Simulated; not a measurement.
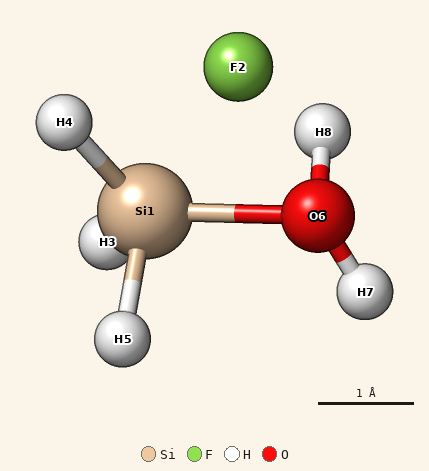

The structure as given in the input (ball-and-stick view, seen at a tilt; atoms are numbered from 1 in the order of the input).

## Molecular dynamics of SiH$_{5}$OF (part 1 of 5)

- system: SiH$_{5}$OF
- method: RKS PBE/def2-SVP

It belongs to a series of runs on one base structure; here: dynamics from the highest image of the converged band. Figures and captions count atoms from 1; the log counts them from 0 in places.

**Input file**
```yaml
crystal:
  periodic: [false, false, false]
  atoms:
    - { symbol: Si, position_ang: [-0.221176, 0.066234, -0.139936] }
    - { symbol: F, position_ang: [-0.183883, 0.690148, 1.709356] }
    - { symbol: H, position_ang: [1.034716, -0.69854, 0.175249] }
    - { symbol: H, position_ang: [-0.104308, 1.479145, -0.619426] }
    - { symbol: H, position_ang: [-0.70678, -0.676974, -1.382165] }
    - { symbol: O, position_ang: [-1.865134, -0.319872, 0.730147] }
    - { symbol: H, position_ang: [-2.108246, -1.265261, 0.763037] }
    - { symbol: H, position_ang: [-1.29619, 0.09542, 1.607038] }
basis:
  gaussian: { orbitals: def2-SVP }
hamiltonian:
  xc: pbe
md:
  timestep: 0.5
  n_steps: 200
  ensemble: nve
  temperature: 300.0
  initial_velocities: maxwell_boltzmann
  seed: 2230
```

Run on 1 thread of Arm Neoverse V1, 24 GiB of memory available, shared host.

Command:
```bash
dft run input.yaml --threads 1 --pin off --max-ram 2048MiB --backend cpu --events-out ev --progress --plain --runs-dir out
```

**Log**
```
Engine: dft, aarch64-unknown-linux-gnu
Functional definition: PBE
  parameter kappa = 0.804
  parameter beta = 0.06672455060314922
  exchange = pbe_x(kappa = kappa, mu = beta*pi^2/3)
  correlation = pbe_c(beta = beta)
777 factors; their error is unknown
mean field evaluation 1: about -12703.3128 eV, gradient 5.1e1 eV
mean field evaluation 2: about -12692.8592 eV, gradient 9.2e1 eV
mean field evaluation 4: about -12707.6792 eV, gradient 6.5e0 eV
mean field evaluation 8: about -12707.7437 eV, gradient 3.2e-2 eV
mean field evaluation 16: about -12707.6952 eV, gradient 2.3e-5 eV
mean field -12707.69515919 eV, -466.9991835149 hartree, gradient 2.3e-5 eV, S^2 0.000000; 0 other end points of the search recorded, 0 dependent functions left out
the calculation of the forces begins
reference -12707.69518896 eV, -466.9991846091 hartree; 18, 18 occupied and 53, 53 virtual orbitals, 777 factors
md step     0: t =     0.00 fs  T =   300.0 K  F+E_penalty+E_count = -12707.69515919 eV  E_kin = 0.232668 eV  conserved = -12707.46249119 eV  (24 SCF iters)
these checks for a lower state are left out or cut short: starts, cluster_reference, orbital_swaps, neighbouring_geometries, increment
777 factors; their error is unknown
mean field -12707.69315675 eV, -466.9991099267 hartree, gradient 1.8e-5 eV, S^2 0.000000; 0 other end points of the search recorded, 0 dependent functions left out
the calculation of the forces begins
reference -12707.69318652 eV, -466.9991110207 hartree; 18, 18 occupied and 53, 53 virtual orbitals, 777 factors
md step     1: t =     0.50 fs  T =   297.4 K  F+E_penalty+E_count = -12707.69315675 eV  E_kin = 0.230683 eV  conserved = -12707.46247387 eV  (27 SCF iters)
[... from here on the SCF iterations and repeated set-up lines of each step are left out, up to the last step ...]
md step     2: t =     1.00 fs  T =   288.2 K  F+E_penalty+E_count = -12707.68592139 eV  E_kin = 0.223493 eV  conserved = -12707.46242876 eV  (27 SCF iters)
md step     3: t =     1.50 fs  T =   273.1 K  F+E_penalty+E_count = -12707.67414517 eV  E_kin = 0.211783 eV  conserved = -12707.46236182 eV  (27 SCF iters)
md step     4: t =     2.00 fs  T =   253.5 K  F+E_penalty+E_count = -12707.65886462 eV  E_kin = 0.196583 eV  conserved = -12707.46228193 eV  (27 SCF iters)
md step     5: t =     2.50 fs  T =   231.0 K  F+E_penalty+E_count = -12707.64132530 eV  E_kin = 0.179127 eV  conserved = -12707.46219839 eV  (27 SCF iters)
md step     6: t =     3.00 fs  T =   207.2 K  F+E_penalty+E_count = -12707.62283432 eV  E_kin = 0.160714 eV  conserved = -12707.46211983 eV  (27 SCF iters)
md step     7: t =     3.50 fs  T =   183.8 K  F+E_penalty+E_count = -12707.60462463 eV  E_kin = 0.142572 eV  conserved = -12707.46205290 eV  (27 SCF iters)
md step     8: t =     4.00 fs  T =   162.1 K  F+E_penalty+E_count = -12707.58774964 eV  E_kin = 0.125748 eV  conserved = -12707.46200176 eV  (27 SCF iters)
md step     9: t =     4.50 fs  T =   143.2 K  F+E_penalty+E_count = -12707.57301659 eV  E_kin = 0.111049 eV  conserved = -12707.46196777 eV  (27 SCF iters)
md step    10: t =     5.00 fs  T =   127.7 K  F+E_penalty+E_count = -12707.56096016 eV  E_kin = 0.099009 eV  conserved = -12707.46195121 eV  (27 SCF iters)
md step    11: t =     5.50 fs  T =   115.9 K  F+E_penalty+E_count = -12707.55184556 eV  E_kin = 0.089896 eV  conserved = -12707.46194957 eV  (27 SCF iters)
md step    12: t =     6.00 fs  T =   108.0 K  F+E_penalty+E_count = -12707.54570101 eV  E_kin = 0.083741 eV  conserved = -12707.46195987 eV  (27 SCF iters)
md step    13: t =     6.50 fs  T =   103.7 K  F+E_penalty+E_count = -12707.54236571 eV  E_kin = 0.080388 eV  conserved = -12707.46197810 eV  (28 SCF iters)
md step    14: t =     7.00 fs  T =   102.6 K  F+E_penalty+E_count = -12707.54155165 eV  E_kin = 0.079551 eV  conserved = -12707.46200031 eV  (28 SCF iters)
md step    15: t =     7.50 fs  T =   104.3 K  F+E_penalty+E_count = -12707.54291084 eV  E_kin = 0.080889 eV  conserved = -12707.46202201 eV  (28 SCF iters)
md step    16: t =     8.00 fs  T =   108.4 K  F+E_penalty+E_count = -12707.54610565 eV  E_kin = 0.084066 eV  conserved = -12707.46203944 eV  (28 SCF iters)
md step    17: t =     8.50 fs  T =   114.5 K  F+E_penalty+E_count = -12707.55087177 eV  E_kin = 0.088822 eV  conserved = -12707.46204963 eV  (25 SCF iters)
md step    18: t =     9.00 fs  T =   122.5 K  F+E_penalty+E_count = -12707.55706538 eV  E_kin = 0.095015 eV  conserved = -12707.46205059 eV  (28 SCF iters)
md step    19: t =     9.50 fs  T =   132.3 K  F+E_penalty+E_count = -12707.56468516 eV  E_kin = 0.102642 eV  conserved = -12707.46204304 eV  (28 SCF iters)
md step    20: t =    10.00 fs  T =   144.2 K  F+E_penalty+E_count = -12707.57385721 eV  E_kin = 0.111827 eV  conserved = -12707.46202995 eV  (28 SCF iters)
md step    21: t =    10.50 fs  T =   158.3 K  F+E_penalty+E_count = -12707.58478503 eV  E_kin = 0.122768 eV  conserved = -12707.46201723 eV  (28 SCF iters)
md step    22: t =    11.00 fs  T =   174.9 K  F+E_penalty+E_count = -12707.59766698 eV  E_kin = 0.135657 eV  conserved = -12707.46201020 eV  (28 SCF iters)
md step    23: t =    11.50 fs  T =   194.2 K  F+E_penalty+E_count = -12707.61260577 eV  E_kin = 0.150591 eV  conserved = -12707.46201435 eV  (28 SCF iters)
md step    24: t =    12.00 fs  T =   216.0 K  F+E_penalty+E_count = -12707.62952399 eV  E_kin = 0.167491 eV  conserved = -12707.46203341 eV  (28 SCF iters)
md step    25: t =    12.50 fs  T =   239.9 K  F+E_penalty+E_count = -12707.64810841 eV  E_kin = 0.186040 eV  conserved = -12707.46206854 eV  (27 SCF iters)
md step    26: t =    13.00 fs  T =   265.2 K  F+E_penalty+E_count = -12707.66779588 eV  E_kin = 0.205678 eV  conserved = -12707.46211767 eV  (27 SCF iters)
md step    27: t =    13.50 fs  T =   290.9 K  F+E_penalty+E_count = -12707.68780705 eV  E_kin = 0.225631 eV  conserved = -12707.46217607 eV  (27 SCF iters)
md step    28: t =    14.00 fs  T =   315.9 K  F+E_penalty+E_count = -12707.70722333 eV  E_kin = 0.244987 eV  conserved = -12707.46223669 eV  (27 SCF iters)
md step    29: t =    14.50 fs  T =   338.9 K  F+E_penalty+E_count = -12707.72509687 eV  E_kin = 0.262806 eV  conserved = -12707.46229096 eV  (27 SCF iters)
md step    30: t =    15.00 fs  T =   358.8 K  F+E_penalty+E_count = -12707.74057887 eV  E_kin = 0.278247 eV  conserved = -12707.46233207 eV  (27 SCF iters)
md step    31: t =    15.50 fs  T =   374.8 K  F+E_penalty+E_count = -12707.75303836 eV  E_kin = 0.290685 eV  conserved = -12707.46235357 eV  (27 SCF iters)
md step    32: t =    16.00 fs  T =   386.6 K  F+E_penalty+E_count = -12707.76215867 eV  E_kin = 0.299807 eV  conserved = -12707.46235126 eV  (27 SCF iters)
md step    33: t =    16.50 fs  T =   394.1 K  F+E_penalty+E_count = -12707.76799152 eV  E_kin = 0.305666 eV  conserved = -12707.46232555 eV  (26 SCF iters)
md step    34: t =    17.00 fs  T =   398.0 K  F+E_penalty+E_count = -12707.77095327 eV  E_kin = 0.308673 eV  conserved = -12707.46228016 eV  (27 SCF iters)
md step    35: t =    17.50 fs  T =   399.1 K  F+E_penalty+E_count = -12707.77176540 eV  E_kin = 0.309543 eV  conserved = -12707.46222192 eV  (28 SCF iters)
md step    36: t =    18.00 fs  T =   398.7 K  F+E_penalty+E_count = -12707.77134491 eV  E_kin = 0.309184 eV  conserved = -12707.46216067 eV  (25 SCF iters)
md step    37: t =    18.50 fs  T =   397.8 K  F+E_penalty+E_count = -12707.77065793 eV  E_kin = 0.308552 eV  conserved = -12707.46210591 eV  (28 SCF iters)
md step    38: t =    19.00 fs  T =   397.8 K  F+E_penalty+E_count = -12707.77056781 eV  E_kin = 0.308502 eV  conserved = -12707.46206629 eV  (28 SCF iters)
md step    39: t =    19.50 fs  T =   399.3 K  F+E_penalty+E_count = -12707.77170222 eV  E_kin = 0.309655 eV  conserved = -12707.46204693 eV  (28 SCF iters)
md step    40: t =    20.00 fs  T =   402.7 K  F+E_penalty+E_count = -12707.77437146 eV  E_kin = 0.312323 eV  conserved = -12707.46204894 eV  (27 SCF iters)
md step    41: t =    20.50 fs  T =   408.1 K  F+E_penalty+E_count = -12707.77855393 eV  E_kin = 0.316485 eV  conserved = -12707.46206879 eV  (28 SCF iters)
md step    42: t =    21.00 fs  T =   415.0 K  F+E_penalty+E_count = -12707.78395370 eV  E_kin = 0.321854 eV  conserved = -12707.46209922 eV  (27 SCF iters)
md step    43: t =    21.50 fs  T =   422.9 K  F+E_penalty+E_count = -12707.79011636 eV  E_kin = 0.327986 eV  conserved = -12707.46213084 eV  (28 SCF iters)
md step    44: t =    22.00 fs  T =   431.2 K  F+E_penalty+E_count = -12707.79657667 eV  E_kin = 0.334422 eV  conserved = -12707.46215430 eV  (28 SCF iters)
md step    45: t =    22.50 fs  T =   439.5 K  F+E_penalty+E_count = -12707.80300408 eV  E_kin = 0.340841 eV  conserved = -12707.46216276 eV  (28 SCF iters)
md step    46: t =    23.00 fs  T =   447.6 K  F+E_penalty+E_count = -12707.80930901 eV  E_kin = 0.347156 eV  conserved = -12707.46215343 eV  (28 SCF iters)
md step    47: t =    23.50 fs  T =   455.9 K  F+E_penalty+E_count = -12707.81567932 eV  E_kin = 0.353549 eV  conserved = -12707.46213042 eV  (27 SCF iters)
md step    48: t =    24.00 fs  T =   464.7 K  F+E_penalty+E_count = -12707.82251990 eV  E_kin = 0.360418 eV  conserved = -12707.46210159 eV  (28 SCF iters)
md step    49: t =    24.50 fs  T =   474.8 K  F+E_penalty+E_count = -12707.83031212 eV  E_kin = 0.368232 eV  conserved = -12707.46207967 eV  (27 SCF iters)
md step    50: t =    25.00 fs  T =   486.6 K  F+E_penalty+E_count = -12707.83942448 eV  E_kin = 0.377351 eV  conserved = -12707.46207391 eV  (27 SCF iters)
md step    51: t =    25.50 fs  T =   500.1 K  F+E_penalty+E_count = -12707.84996608 eV  E_kin = 0.387879 eV  conserved = -12707.46208692 eV  (28 SCF iters)
md step    52: t =    26.00 fs  T =   515.3 K  F+E_penalty+E_count = -12707.86175120 eV  E_kin = 0.399640 eV  conserved = -12707.46211118 eV  (28 SCF iters)
md step    53: t =    26.50 fs  T =   531.6 K  F+E_penalty+E_count = -12707.87440933 eV  E_kin = 0.412275 eV  conserved = -12707.46213451 eV  (27 SCF iters)
md step    54: t =    27.00 fs  T =   548.6 K  F+E_penalty+E_count = -12707.88758177 eV  E_kin = 0.425438 eV  conserved = -12707.46214424 eV  (28 SCF iters)
md step    55: t =    27.50 fs  T =   566.0 K  F+E_penalty+E_count = -12707.90111149 eV  E_kin = 0.438976 eV  conserved = -12707.46213534 eV  (24 SCF iters)
md step    56: t =    28.00 fs  T =   584.1 K  F+E_penalty+E_count = -12707.91512346 eV  E_kin = 0.453011 eV  conserved = -12707.46211217 eV  (28 SCF iters)
md step    57: t =    28.50 fs  T =   603.3 K  F+E_penalty+E_count = -12707.92996156 eV  E_kin = 0.467875 eV  conserved = -12707.46208640 eV  (28 SCF iters)
md step    58: t =    29.00 fs  T =   624.0 K  F+E_penalty+E_count = -12707.94601461 eV  E_kin = 0.483943 eV  conserved = -12707.46207114 eV  (28 SCF iters)
md step    59: t =    29.50 fs  T =   646.5 K  F+E_penalty+E_count = -12707.96351133 eV  E_kin = 0.501435 eV  conserved = -12707.46207618 eV  (28 SCF iters)
md step    60: t =    30.00 fs  T =   670.8 K  F+E_penalty+E_count = -12707.98236283 eV  E_kin = 0.520257 eV  conserved = -12707.46210622 eV  (27 SCF iters)
md step    61: t =    30.50 fs  T =   696.2 K  F+E_penalty+E_count = -12708.00209579 eV  E_kin = 0.539938 eV  conserved = -12707.46215769 eV  (27 SCF iters)
md step    62: t =    31.00 fs  T =   721.6 K  F+E_penalty+E_count = -12708.02189455 eV  E_kin = 0.559672 eV  conserved = -12707.46222273 eV  (27 SCF iters)
md step    63: t =    31.50 fs  T =   745.8 K  F+E_penalty+E_count = -12708.04072566 eV  E_kin = 0.578436 eV  conserved = -12707.46228976 eV  (27 SCF iters)
md step    64: t =    32.00 fs  T =   767.4 K  F+E_penalty+E_count = -12708.05752322 eV  E_kin = 0.595178 eV  conserved = -12707.46234483 eV  (27 SCF iters)
md step    65: t =    32.50 fs  T =   785.3 K  F+E_penalty+E_count = -12708.07141034 eV  E_kin = 0.609036 eV  conserved = -12707.46237417 eV  (26 SCF iters)
md step    66: t =    33.00 fs  T =   798.9 K  F+E_penalty+E_count = -12708.08192260 eV  E_kin = 0.619557 eV  conserved = -12707.46236535 eV  (27 SCF iters)
md step    67: t =    33.50 fs  T =   808.3 K  F+E_penalty+E_count = -12708.08918726 eV  E_kin = 0.626872 eV  conserved = -12707.46231542 eV  (27 SCF iters)
md step    68: t =    34.00 fs  T =   814.5 K  F+E_penalty+E_count = -12708.09396499 eV  E_kin = 0.631730 eV  conserved = -12707.46223504 eV  (27 SCF iters)
md step    69: t =    34.50 fs  T =   819.2 K  F+E_penalty+E_count = -12708.09747857 eV  E_kin = 0.635329 eV  conserved = -12707.46214914 eV  (27 SCF iters)
md step    70: t =    35.00 fs  T =   823.8 K  F+E_penalty+E_count = -12708.10102418 eV  E_kin = 0.638935 eV  conserved = -12707.46208958 eV  (27 SCF iters)
md step    71: t =    35.50 fs  T =   829.6 K  F+E_penalty+E_count = -12708.10549611 eV  E_kin = 0.643419 eV  conserved = -12707.46207737 eV  (27 SCF iters)
md step    72: t =    36.00 fs  T =   836.8 K  F+E_penalty+E_count = -12708.11106917 eV  E_kin = 0.648958 eV  conserved = -12707.46211147 eV  (27 SCF iters)
md step    73: t =    36.50 fs  T =   844.6 K  F+E_penalty+E_count = -12708.11722005 eV  E_kin = 0.655052 eV  conserved = -12707.46216841 eV  (25 SCF iters)
md step    74: t =    37.00 fs  T =   852.1 K  F+E_penalty+E_count = -12708.12307980 eV  E_kin = 0.660863 eV  conserved = -12707.46221721 eV  (26 SCF iters)
md step    75: t =    37.50 fs  T =   858.3 K  F+E_penalty+E_count = -12708.12790436 eV  E_kin = 0.665668 eV  conserved = -12707.46223606 eV  (27 SCF iters)
md step    76: t =    38.00 fs  T =   862.8 K  F+E_penalty+E_count = -12708.13141190 eV  E_kin = 0.669191 eV  conserved = -12707.46222076 eV  (27 SCF iters)
md step    77: t =    38.50 fs  T =   866.0 K  F+E_penalty+E_count = -12708.13385317 eV  E_kin = 0.671670 eV  conserved = -12707.46218342 eV  (27 SCF iters)
md step    78: t =    39.00 fs  T =   868.7 K  F+E_penalty+E_count = -12708.13583601 eV  E_kin = 0.673694 eV  conserved = -12707.46214195 eV  (28 SCF iters)
md step    79: t =    39.50 fs  T =   871.5 K  F+E_penalty+E_count = -12708.13803172 eV  E_kin = 0.675916 eV  conserved = -12707.46211554 eV  (28 SCF iters)
md step    80: t =    40.00 fs  T =   875.2 K  F+E_penalty+E_count = -12708.14087908 eV  E_kin = 0.678763 eV  conserved = -12707.46211569 eV  (28 SCF iters)
md step    81: t =    40.50 fs  T =   879.7 K  F+E_penalty+E_count = -12708.14439325 eV  E_kin = 0.682248 eV  conserved = -12707.46214478 eV  (27 SCF iters)
md step    82: t =    41.00 fs  T =   884.4 K  F+E_penalty+E_count = -12708.14812859 eV  E_kin = 0.685934 eV  conserved = -12707.46219433 eV  (27 SCF iters)
md step    83: t =    41.50 fs  T =   888.5 K  F+E_penalty+E_count = -12708.15131983 eV  E_kin = 0.689076 eV  conserved = -12707.46224431 eV  (27 SCF iters)
md step    84: t =    42.00 fs  T =   890.9 K  F+E_penalty+E_count = -12708.15319107 eV  E_kin = 0.690921 eV  conserved = -12707.46227048 eV  (27 SCF iters)
md step    85: t =    42.50 fs  T =   891.1 K  F+E_penalty+E_count = -12708.15334473 eV  E_kin = 0.691094 eV  conserved = -12707.46225083 eV  (26 SCF iters)
md step    86: t =    43.00 fs  T =   889.6 K  F+E_penalty+E_count = -12708.15208855 eV  E_kin = 0.689908 eV  conserved = -12707.46218069 eV  (26 SCF iters)
md step    87: t =    43.50 fs  T =   887.6 K  F+E_penalty+E_count = -12708.15049647 eV  E_kin = 0.688415 eV  conserved = -12707.46208109 eV  (26 SCF iters)
md step    88: t =    44.00 fs  T =   887.2 K  F+E_penalty+E_count = -12708.15007653 eV  E_kin = 0.688082 eV  conserved = -12707.46199470 eV  (27 SCF iters)
md step    89: t =    44.50 fs  T =   889.9 K  F+E_penalty+E_count = -12708.15212005 eV  E_kin = 0.690155 eV  conserved = -12707.46196516 eV  (27 SCF iters)
md step    90: t =    45.00 fs  T =   896.2 K  F+E_penalty+E_count = -12708.15704927 eV  E_kin = 0.695040 eV  conserved = -12707.46200964 eV  (27 SCF iters)
md step    91: t =    45.50 fs  T =   905.2 K  F+E_penalty+E_count = -12708.16415779 eV  E_kin = 0.702048 eV  conserved = -12707.46210946 eV  (28 SCF iters)
md step    92: t =    46.00 fs  T =   915.1 K  F+E_penalty+E_count = -12708.17190370 eV  E_kin = 0.709684 eV  conserved = -12707.46221987 eV  (25 SCF iters)
md step    93: t =    46.50 fs  T =   923.6 K  F+E_penalty+E_count = -12708.17857990 eV  E_kin = 0.716282 eV  conserved = -12707.46229806 eV  (29 SCF iters)
md step    94: t =    47.00 fs  T =   929.2 K  F+E_penalty+E_count = -12708.18296985 eV  E_kin = 0.720648 eV  conserved = -12707.46232230 eV  (28 SCF iters)
md step    95: t =    47.50 fs  T =   931.4 K  F+E_penalty+E_count = -12708.18468932 eV  E_kin = 0.722393 eV  conserved = -12707.46229614 eV  (27 SCF iters)
md step    96: t =    48.00 fs  T =   930.8 K  F+E_penalty+E_count = -12708.18414094 eV  E_kin = 0.721901 eV  conserved = -12707.46224035 eV  (28 SCF iters)
md step    97: t =    48.50 fs  T =   928.4 K  F+E_penalty+E_count = -12708.18219461 eV  E_kin = 0.720013 eV  conserved = -12707.46218193 eV  (28 SCF iters)
md step    98: t =    49.00 fs  T =   925.3 K  F+E_penalty+E_count = -12708.17976725 eV  E_kin = 0.717624 eV  conserved = -12707.46214290 eV  (28 SCF iters)
md step    99: t =    49.50 fs  T =   922.3 K  F+E_penalty+E_count = -12708.17746182 eV  E_kin = 0.715325 eV  conserved = -12707.46213672 eV  (28 SCF iters)
md step   100: t =    50.00 fs  T =   919.6 K  F+E_penalty+E_count = -12708.17536197 eV  E_kin = 0.713200 eV  conserved = -12707.46216232 eV  (27 SCF iters)
md step   101: t =    50.50 fs  T =   916.6 K  F+E_penalty+E_count = -12708.17304944 eV  E_kin = 0.710845 eV  conserved = -12707.46220441 eV  (27 SCF iters)
md step   102: t =    51.00 fs  T =   912.4 K  F+E_penalty+E_count = -12708.16984725 eV  E_kin = 0.707609 eV  conserved = -12707.46223803 eV  (27 SCF iters)
md step   103: t =    51.50 fs  T =   906.4 K  F+E_penalty+E_count = -12708.16521949 eV  E_kin = 0.702983 eV  conserved = -12707.46223664 eV  (27 SCF iters)
md step   104: t =    52.00 fs  T =   898.7 K  F+E_penalty+E_count = -12708.15917440 eV  E_kin = 0.696987 eV  conserved = -12707.46218783 eV  (27 SCF iters)
md step   105: t =    52.50 fs  T =   890.1 K  F+E_penalty+E_count = -12708.15244422 eV  E_kin = 0.690339 eV  conserved = -12707.46210508 eV  (27 SCF iters)
md step   106: t =    53.00 fs  T =   882.3 K  F+E_penalty+E_count = -12708.14627047 eV  E_kin = 0.684244 eV  conserved = -12707.46202611 eV  (27 SCF iters)
md step   107: t =    53.50 fs  T =   876.6 K  F+E_penalty+E_count = -12708.14182967 eV  E_kin = 0.679836 eV  conserved = -12707.46199361 eV  (27 SCF iters)
md step   108: t =    54.00 fs  T =   873.7 K  F+E_penalty+E_count = -12708.13960017 eV  E_kin = 0.677575 eV  conserved = -12707.46202567 eV  (27 SCF iters)
md step   109: t =    54.50 fs  T =   872.9 K  F+E_penalty+E_count = -12708.13908284 eV  E_kin = 0.676977 eV  conserved = -12707.46210552 eV  (27 SCF iters)
md step   110: t =    55.00 fs  T =   872.7 K  F+E_penalty+E_count = -12708.13905891 eV  E_kin = 0.676867 eV  conserved = -12707.46219176 eV  (28 SCF iters)
md step   111: t =    55.50 fs  T =   871.6 K  F+E_penalty+E_count = -12708.13821554 eV  E_kin = 0.675970 eV  conserved = -12707.46224546 eV  (25 SCF iters)
md step   112: t =    56.00 fs  T =   868.4 K  F+E_penalty+E_count = -12708.13574604 eV  E_kin = 0.673498 eV  conserved = -12707.46224850 eV  (27 SCF iters)
md step   113: t =    56.50 fs  T =   863.1 K  F+E_penalty+E_count = -12708.13163204 eV  E_kin = 0.669424 eV  conserved = -12707.46220760 eV  (28 SCF iters)
```

The PBE/def2-SVP dynamics run behind this (8 atoms in its input) took 5.6 min on one thread of Arm Neoverse V1. The machine was shared, so the time is rough. The program was a development build.
